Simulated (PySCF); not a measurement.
C$_{6}$H$_{5}$ClF$_{4}$O

```xyz
17

O    -0.2013   -1.7118   -0.0391
C    -0.2413   -0.6084    0.4275
C    -1.4723    0.2292    0.5932
C    -2.7070   -0.4855    0.0685
Cl   -4.1654    0.4759    0.4249
C     1.0658    0.0787    0.8899
F     0.7955    1.1599    1.6941
C     1.8305    0.5189   -0.3273
F     1.1530    1.2998   -1.1855
C     3.0835    0.1724   -0.6064
F     3.8134   -0.5892    0.1896
F     3.7555    0.5175   -1.6838
H    -1.3204    1.1802    0.0740
H    -1.5858    0.4694    1.6545
H    -2.6566   -0.6165   -1.0117
H    -2.8287   -1.4571    0.5465
H     1.6743   -0.6214    1.4746
```

Geometry: GFN2-xTB.

These are results of PySCF 2.14.0, PBE0/pcSseg-1, SCF density, gas phase, non-relativistic, not measurements.

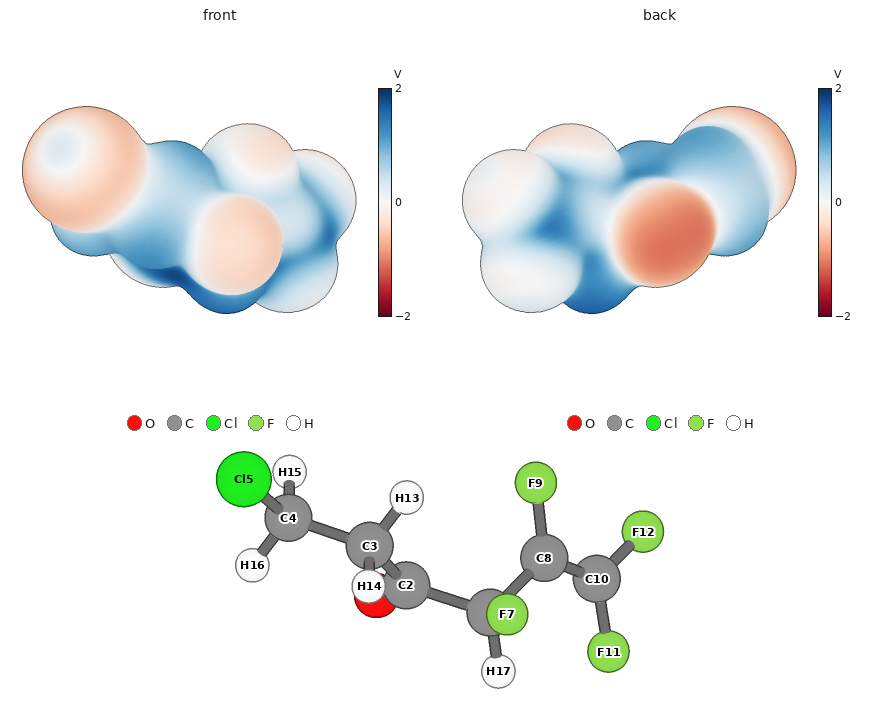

Figure 1. The electrostatic potential painted on the density surface at 0.002 e/bohr³, seen from the front and from behind; red is negative and blue positive. The bare structure is drawn below in the same view.

> Describe the electrostatic potential map.

The most negative region (about −1.1 V, or −25 kcal/mol for a unit charge) lies over O1, the most positive (about +1.7 V, or +39 kcal/mol for a unit charge) over C2 and C6. Cl5 shows a σ-hole: about +0.2 V at the tip opposite its bond, against about −0.5 V, or −12 kcal/mol for a unit charge on its flanks. O1 is a likely acceptor of a hydrogen bond.

> How polar is the molecule by this calculation?

Its dipole moment is 1.62 D.

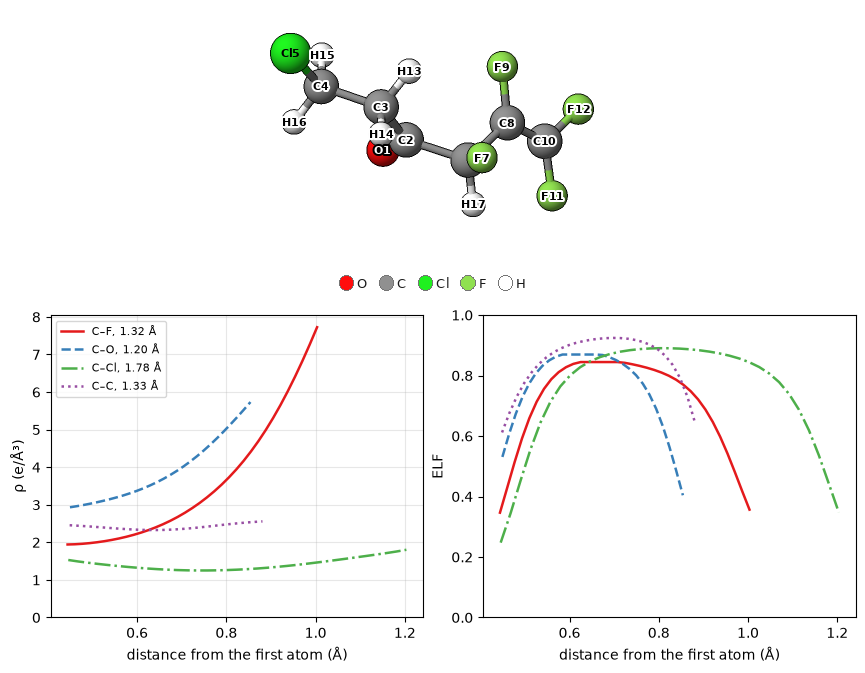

Figure 2. Electron density and electron localisation function along straight lines between neighbouring atoms. The curves leave out the atomic cores. The structure is drawn too.

> What can be read from the curves?

C–F (1.32 Å): ρ is about 2.5 e/Å³ halfway; the ELF peaks at about 0.85 between the atoms; a shared but strongly polarised pair.
C–O (1.20 Å): the density is about 3.4 e/Å³ at the midpoint; the ELF peaks at about 0.85 between the atoms; a multiple bond.
C–Cl (1.78 Å): ρ at the midpoint is about 1.3 e/Å³; the ELF peaks at about 0.90 between the atoms, as expected for a shared electron pair.
C–C (1.33 Å): ρ is about 2.3 e/Å³ halfway; the ELF peaks at about 0.90 between the atoms: a short, multiple covalent bond.

The PBE0/pcSseg-1 NMR shielding run behind this (17 atoms in its input) took 48 s (wall time) on one thread (processor not recorded).
